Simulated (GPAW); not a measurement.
# STM contrast on Li/Co(0001), part 2 of 2

Wanted: filled- and empty-state images of Li/Co(0001), with its work function.

GPAW 26.7.0; GPAW, PAW setups; slab in vacuum, relaxation (the session's first sound run).

So far, upper work function (eV): step 2 (relaxing the atoms) 4.15.

### Step 3. Plane waves, PBE

The work function is the vacuum plateau of the electrostatic potential less the Fermi level; a dipole layer lets the two faces have plateaus of their own.

This step: GPAW, PAW setups; slab in vacuum (GPAW 26.7.0).

Input file run.py:

```python
import json
import numpy as np
from ase import Atoms
from ase.dft.stm import STM
from gpaw import GPAW, PW

slab = Atoms(
    ['Co', 'Co', 'Co', 'Co', 'Li'],
    positions=[
        [2.51000, 1.44915, 7.00000],
        [0.00000, 0.00000, 9.03561],
        [2.51000, 1.44915, 11.08433],
        [0.00000, 0.00000, 13.05793],
        [2.51000, 1.44915, 15.17903]],
    cell=[[2.51, 0.0, 0.0], [1.255, 2.17372, 0.0], [0.0, 0.0, 22.34577]],
    pbc=[True, True, False],
    magmoms=[1.7, 1.7, 1.7, 1.7, 0.0])

slab.calc = GPAW(mode=PW(400), xc='PBE', kpts={'size': (14, 14, 1), 'gamma': True},
                 occupations={'name': 'fermi-dirac', 'width': 0.1}, nbands='300%',
                 convergence={'density': 1e-05}, maxiter=200,
                 poissonsolver={'dipolelayer': 'xy'},
                 symmetry={'tolerance': 1e-3}, txt='slab.txt')
result = {}
energy = slab.get_potential_energy()
fermi = slab.calc.get_fermi_level()
v = slab.calc.get_electrostatic_potential().mean((0, 1)) - fermi
n = slab.calc.get_pseudo_density().mean((0, 1))
L = slab.cell[2, 2]
z = np.arange(len(v)) * L / len(v)
low, high = slab.positions[:, 2].min(), slab.positions[:, 2].max()
below, above = np.interp([low - 4.8, high + 4.8], z, v)
slopes = [np.interp(x, z, np.gradient(v, z)) for x in (low - 4.8, high + 4.8)]
eps = np.array([[slab.calc.get_eigenvalues(k, s) for k in range(len(slab.calc.get_ibz_k_points()))]
                for s in range(slab.calc.get_number_of_spins())]) - fermi
top, bottom = eps[eps < 0].max(), eps[eps > 0].min()
dipole = slab.get_dipole_moment()[2]
print(f'energy {energy:.4f} eV, Fermi level {fermi:.4f} eV, dipole {dipole:.5f} e A')
print(f'potential 4.8 A off the faces, from the Fermi level: lower {below:.4f} eV, upper {above:.4f} eV')
print(f'slope of the potential there: lower {slopes[0]:.5f}, upper {slopes[1]:.5f} eV/A')
print(f'nearest levels on the mesh: {top:.4f} and {bottom:.4f} eV')
print('magnetic moment', round(slab.get_magnetic_moment(), 3))
result.update(energy=energy, fermi=fermi, dipole=dipole, below=below, above=above, slopes=slopes, edges=[top, bottom],
              z=z.tolist(), v=v.tolist(), n=n.tolist(), positions=slab.positions.tolist(),
              forces=slab.get_forces(apply_constraint=False).tolist(), moments=slab.get_magnetic_moments().tolist())

# Images need the states of the whole zone, up to time reversal
slab.calc = slab.calc.fixed_density(symmetry={'point_group': False}, txt='states.txt', nbands='390%',
                                    convergence={'bands': 'CBM+1.8'})
stm = STM(slab)
result['stm'] = []
for bias in [-2.0, -1.0, 1.5]:
    height = high + 3.5
    current = stm.get_averaged_current(bias, height)
    x, y, h = stm.scan(bias, current)
    i, f = divmod(height / L * stm.ldos.shape[2], 1)
    I = abs((1 - f) * stm.ldos[:, :, int(i)] + f * stm.ldos[:, :, int(i) + 1])
    print(f'bias {bias} V: mean current at 3.5 A {current:.4e}, corrugation {np.ptp(h):.4f} A')
    result['stm'].append(dict(bias=bias, current=current, h=(h - high).tolist(), I=I.tolist()))
json.dump(result, open('result.json', 'w'))
```

On the command line:

```sh
> OMP_NUM_THREADS=1 OPENBLAS_NUM_THREADS=1 python run.py
```

The log of the run:

```text
energy -32.4472 eV, Fermi level 1.6477 eV, dipole 0.02565 e A
potential 4.8 A off the faces, from the Fermi level: lower 5.0014 eV, upper 4.1543 eV
slope of the potential there: lower -0.00105, upper 0.00315 eV/A
nearest levels on the mesh: -0.0228 and 0.0142 eV
magnetic moment 6.487
bias -2.0 V: mean current at 3.5 A 5.7333e-04, corrugation 0.0039 A
bias -1.0 V: mean current at 3.5 A 5.3705e-04, corrugation 0.0036 A
bias 1.5 V: mean current at 3.5 A 7.5482e-04, corrugation 0.0080 A
```

The job ended after 16 min (1 thread of Arm Neoverse V1, shared host; peak memory 0.97 GiB).

This step gave:

- levels nearest the Fermi level on the mesh: -0.02282, 0.01424 eV from the Fermi level
- site moments: 1.809, 1.747, 1.684, 1.546, -0.02284 μB
- corrugation -2: 0.003861 Å
- corrugation -1: 0.003555 Å
- corrugation 1.5: 0.007968 Å

The electrostatic potential energy of an electron (without an applied field's), less the Fermi level, planar mean oscillates, so the rows of the table below give means over windows of 2.13 Å about each position, cut where the curve ends. Its maxima inside the range that stand out by 2 % of the span (Å: eV): 8.0: -0.714, 10.1: -0.669, 12.0: -1.26, 14.3: 0.764. Its minima: 7.0: -23.7, 9.0: -23.9, 11.1: -23.8, 13.1: -23.6, 15.2: -6.32.

Table of electrostatic potential energy of an electron (without an applied field's), less the Fermi level, planar mean by z; means over each step:

| z (Å) | electrostatic potential energy of an electron (without an applied field's), less the Fermi level, planar mean (eV) |
| --- | --- |
| 1.06 | 4.96 |
| 3.19 | 4.99 |
| 5.32 | 3.08 |
| 7.46 | -10.2 |
| 9.58 | -10.3 |
| 11.71 | -11.0 |
| 13.84 | -7.90 |
| 15.97 | -1.13 |
| 18.11 | 3.99 |
| 20.23 | 4.15 |

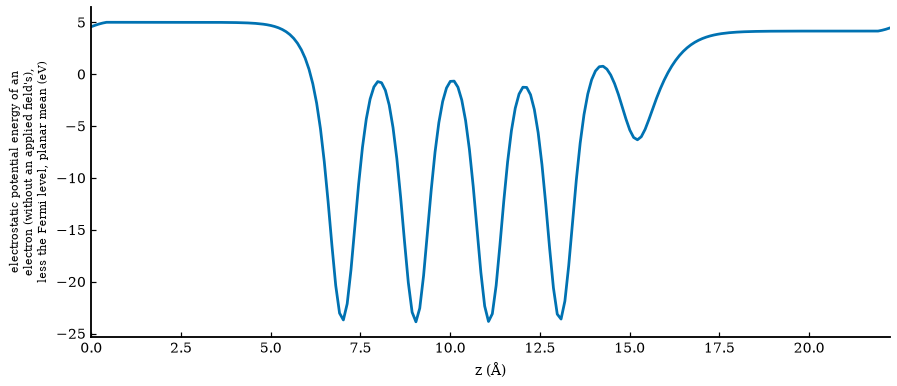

Electrostatic potential energy of an electron (without an applied field's), less the Fermi level, planar mean against z.

The pseudo valence density, planar mean oscillates, so the rows of the table below give means over windows of 1.92 Å about each position, cut where the curve ends. Its maxima inside the range that stand out by 2 % of the span (Å: e/Å³): 7.0: 1.80, 8.9: 1.69, 11.1: 1.80, 13.0: 1.74. Its minima: 8.1: 0.305, 10.0: 0.297, 12.1: 0.329.

Table of pseudo valence density, planar mean by z; means over each step:

| z (Å) | pseudo valence density, planar mean (e/Å³) |
| --- | --- |
| 2.88 | 1.2e-4 |
| 4.80 | 0.0156 |
| 6.72 | 0.782 |
| 8.64 | 0.829 |
| 10.56 | 0.816 |
| 12.48 | 0.834 |
| 14.40 | 0.217 |
| 16.32 | 0.0364 |
| 18.24 | 0.00253 |
| 20.16 | 4.7e-5 |

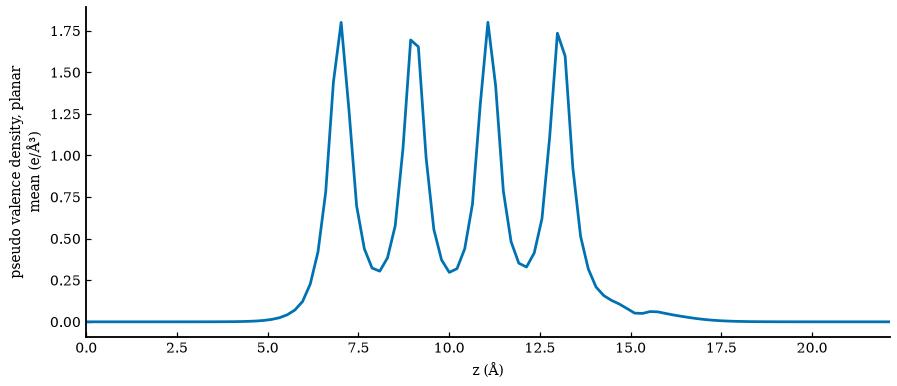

Pseudo valence density, planar mean, plotted against z.

The tip height over the top atom is 3.5 Å all over the map of a1 and a2.

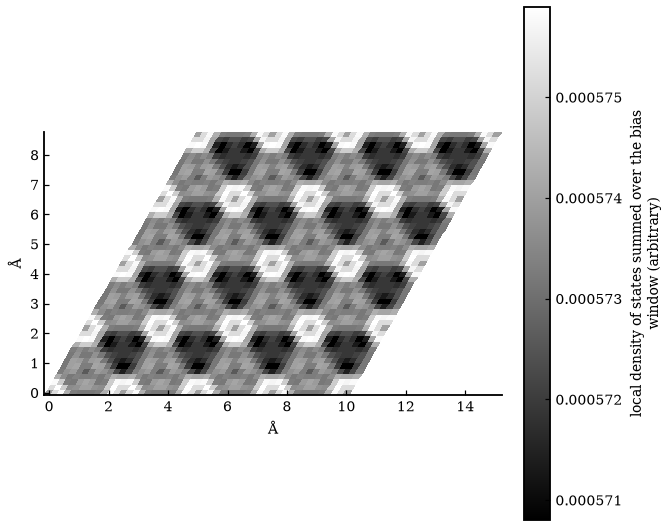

Local density of states summed over the bias window over a1 and a2. Sample bias -2 V, constant height 3.5 Å over the top atom. The cell is repeated, with its origin at the lower left corner.

The tip height over the top atom is 3.50 Å all over the map of a1 and a2.

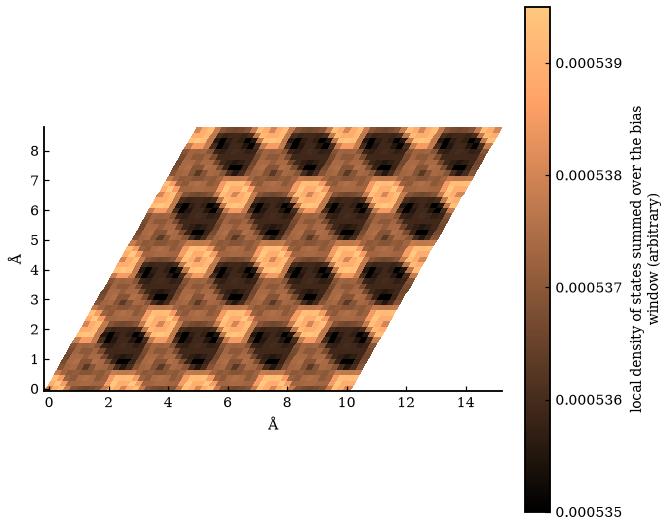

Local density of states summed over the bias window over a1 and a2. Sample bias -1 V, constant height 3.5 Å over the top atom. The cell is repeated, with its origin at the lower left corner.

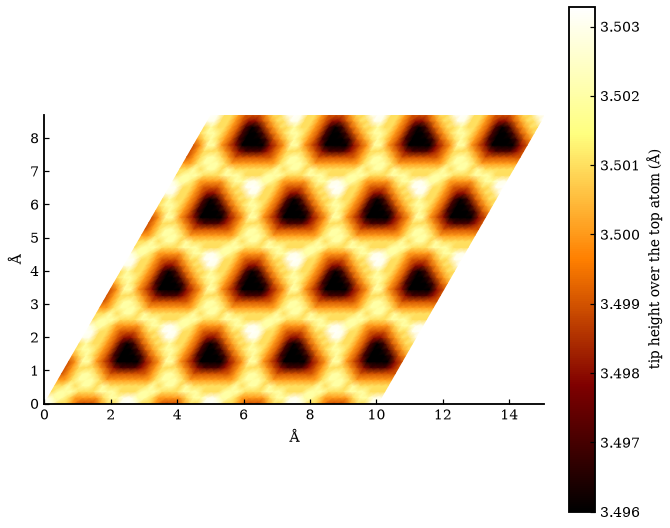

Tip height over the top atom over a1 and a2. Sample bias 1.5 V, constant current at the mean current 3.5 Å over the top atom. The cell is repeated, with its origin at the lower left corner.

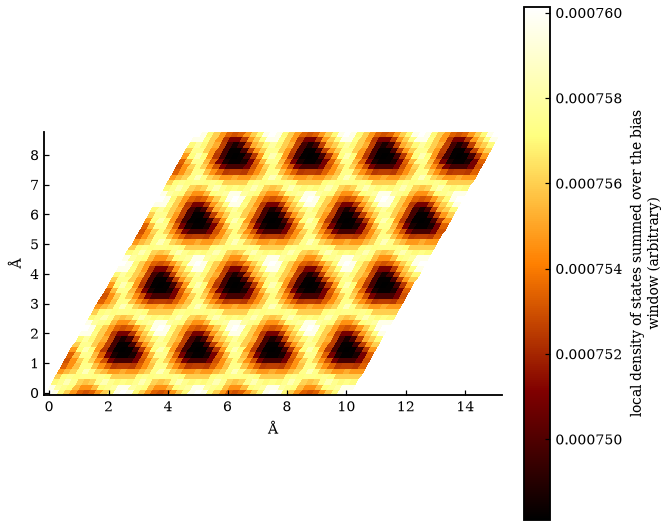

Local density of states summed over the bias window over a1 and a2. Sample bias 1.5 V, constant height 3.5 Å over the top atom. The cell is repeated, with its origin at the lower left corner.

Force by atom:

| atom | x (eV/Å) | y (eV/Å) | z (eV/Å) | size |
| --- | --- | --- | --- | --- |
| Co1 | 0.000 | 0.000 | 0.425 | 0.425 |
| Co2 | 0.000 | 0.000 | -0.427 | 0.427 |
| Co3 | 0.000 | 0.000 | -0.006 | 0.006 |
| Co4 | 0.000 | 0.000 | 0.004 | 0.004 |
| Li5 | 0.000 | 0.000 | 0.004 | 0.004 |

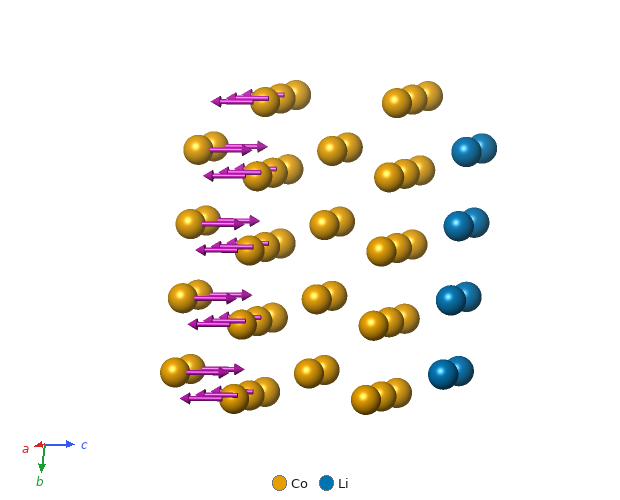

Force as arrows, the longest 0.427 eV/Å. 2×4×1 cells are drawn. Some periodic images of atoms are drawn too.

The potential is flat to 0.003 eV/Å where it is read, so the vacuum is wide enough.

### Step 4. A changed run

One more run, with changed settings.

Input file run.py:

```python
import json
import numpy as np
from ase import Atoms
from gpaw import GPAW, PW

slab = Atoms(
    ['Co', 'Co', 'Co', 'Co', 'Li'],
    positions=[
        [2.51000, 1.44915, 7.00000],
        [0.00000, 0.00000, 9.03561],
        [2.51000, 1.44915, 11.08433],
        [0.00000, 0.00000, 13.05793],
        [2.51000, 1.44915, 15.17903]],
    cell=[[2.51, 0.0, 0.0], [1.255, 2.17372, 0.0], [0.0, 0.0, 22.34577]],
    pbc=[True, True, False],
    magmoms=[1.7, 1.7, 1.7, 1.7, 0.0])

slab.calc = GPAW(mode=PW(400), xc='PBE', kpts={'size': (14, 14, 1), 'gamma': True},
                 occupations={'name': 'fermi-dirac', 'width': 0.1}, nbands='300%',
                 convergence={'density': 1e-05}, maxiter=75,
                 poissonsolver={'dipolelayer': 'xy'},
                 symmetry={'tolerance': 1e-3}, txt='slab.txt')
result = {}
energy = slab.get_potential_energy()
fermi = slab.calc.get_fermi_level()
v = slab.calc.get_electrostatic_potential().mean((0, 1)) - fermi
n = slab.calc.get_pseudo_density().mean((0, 1))
L = slab.cell[2, 2]
z = np.arange(len(v)) * L / len(v)
low, high = slab.positions[:, 2].min(), slab.positions[:, 2].max()
below, above = np.interp([low - 1.0, high + 1.0], z, v)
slopes = [np.interp(x, z, np.gradient(v, z)) for x in (low - 1.0, high + 1.0)]
eps = np.array([[slab.calc.get_eigenvalues(k, s) for k in range(len(slab.calc.get_ibz_k_points()))]
                for s in range(slab.calc.get_number_of_spins())]) - fermi
top, bottom = eps[eps < 0].max(), eps[eps > 0].min()
dipole = slab.get_dipole_moment()[2]
print(f'energy {energy:.4f} eV, Fermi level {fermi:.4f} eV, dipole {dipole:.5f} e A')
print(f'potential 1.0 A off the faces, from the Fermi level: lower {below:.4f} eV, upper {above:.4f} eV')
print(f'slope of the potential there: lower {slopes[0]:.5f}, upper {slopes[1]:.5f} eV/A')
print(f'nearest levels on the mesh: {top:.4f} and {bottom:.4f} eV')
print('magnetic moment', round(slab.get_magnetic_moment(), 3))
result.update(energy=energy, fermi=fermi, dipole=dipole, below=below, above=above, slopes=slopes, edges=[top, bottom],
              z=z.tolist(), v=v.tolist(), n=n.tolist(), positions=slab.positions.tolist(),
              forces=slab.get_forces(apply_constraint=False).tolist(), moments=slab.get_magnetic_moments().tolist())
json.dump(result, open('result.json', 'w'))
```

The log of the run:

```text
energy -32.4472 eV, Fermi level 1.6477 eV, dipole 0.02565 e A
potential 1.0 A off the faces, from the Fermi level: lower 1.1288 eV, upper 0.8111 eV
slope of the potential there: lower -9.89071, upper 5.49466 eV/A
nearest levels on the mesh: -0.0228 and 0.0142 eV
magnetic moment 6.487
```

Elapsed: 7.5 min, on 1 thread; peak memory 0.28 GiB.

The run finished. A setting was moved off its sound value on purpose, so it serves as a test and not as the result.

The fault put into the input: the potential probed 1 A off the face (probe = 1.0).

### Step 5. Results

```
work function, upper and lower face : 4.154 and 5.001 eV
dipole along the normal             : 0.0256 e Å
corrugation at -2 V                 : 0.00386 Å
corrugation at -1 V                 : 0.00356 Å
corrugation at 1.5 V                : 0.00797 Å
```

What this shows: In GPAW's constant-current maps the tip height varies by under 0.05 Å at every bias shown (0.0080 Å at most), which is near the numerical ripple of the maps: an s-wave tip would see an almost flat surface. Negative sample bias images filled states, positive bias empty ones. The two faces differ by 0.85 eV, the step that the slab's dipole makes (e p/(ε0 A) gives 0.85 eV), so the dipole layer is needed. The images are of Tersoff-Hamann type: an s-wave tip, no tip-sample forces, heights closer than in a microscope. The cell of 5.46 Å² holds one Li, started on one chosen site; other sites and coverages weren't tried. One magnetic start was tried; another order may lie lower. The in-plane lattice was kept as typed, which isn't the functional's own and leaves some strain; spin-orbit coupling and temperature are left out.

[Logs are printed without paths, hosts, clocks, repeated set-up lines and the standing remarks that a program may print on its own settings, such as how far it seeks lower states.]

[Hosts, paths, dates, database ids (printed as entryN), source tags and the programs' standing remarks are cut or masked in the printed files.]
